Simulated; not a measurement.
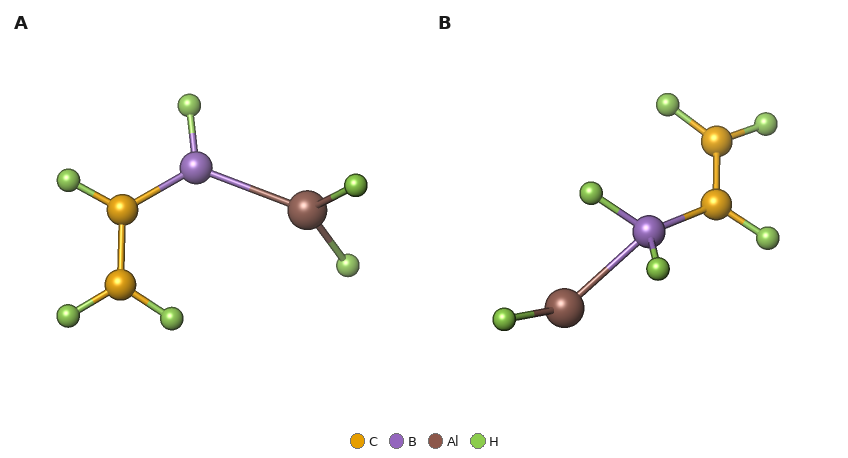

2 stationary structures of one formula. Geometries: PBE0-D4/def2-TZVP. Electronic energies: PBE-D4/def2-TZVPP, without zero-point energy. No frequency run is at hand to confirm each as a minimum. Each is one conformer, not always the lowest.

**Which structure is the most stable?**

B is lowest; A lies 0.436 eV above it.

Give E(B) − E(A) in eV at these levels too: PBE0-D4/def2-TZVPP; RHF-CCSD(T) (frozen core)/def2-TZVPP; PBE0-D4/def2-TZVP; B3LYP-D4/def2-TZVPP; PBE-D4/def2-TZVPP; r2SCAN-D4/def2-TZVPP; ωB97M-V/def2-TZVPP.

| level | E(B) − E(A) (eV) |
| --- | --- |
| PBE0-D4/def2-TZVPP | −0.255 |
| RHF-CCSD(T) (frozen core)/def2-TZVPP | −0.122 |
| PBE0-D4/def2-TZVP | −0.251 |
| B3LYP-D4/def2-TZVPP | −0.138 |
| PBE-D4/def2-TZVPP | −0.436 |
| r2SCAN-D4/def2-TZVPP | −0.292 |
| ωB97M-V/def2-TZVPP | −0.114 |

Run times: 14 timed runs behind this (inputs of 10 atoms) needed 1.9 to 58 s of wall time each (median 4.1 s), on 2 threads of Arm Neoverse V2. The hosts were shared, and the program was a development build.
